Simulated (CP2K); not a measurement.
# Core excitations of hydroxyacetylene at the O K edge

The O K edge of one free molecule of hydroxyacetylene (C₂H₂O), computed by linear-response time-dependent DFT in CP2K (PBE with 45 % exact exchange, aug-cc-pVTZ basis) at a relaxed geometry; the core level is corrected by the GW2X method. Each line is drawn as a Gaussian of 0.6 eV full width. The dashed line marks the ionisation threshold.

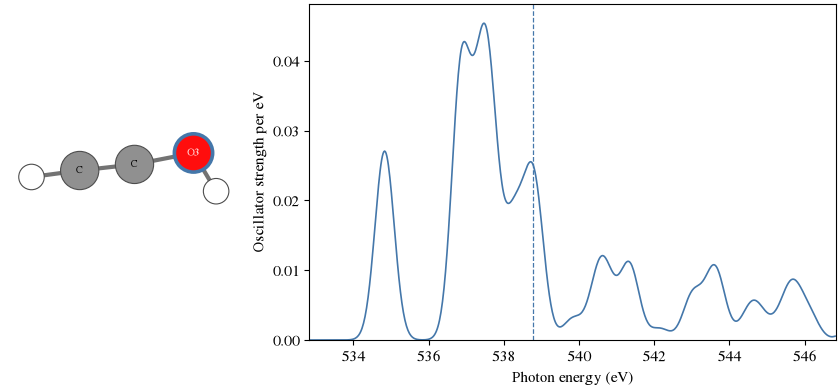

The first maximum lies at 534.8 eV, 4.0 eV below the threshold at 538.8 eV. Vibrations and relativity are left out; lines and thresholds can be off by up to about 3 eV. Past the threshold the finite basis replaces the continuum by separate lines, which shouldn't be read one by one.

Cost of the run (CP2K, core-level spectrum, PBEh(45%), all-electron, C2H2O, 5 atoms, basis aug-cc-pVTZ): 22 s of wall time on 2 threads of Arm Neoverse V1, shared host.
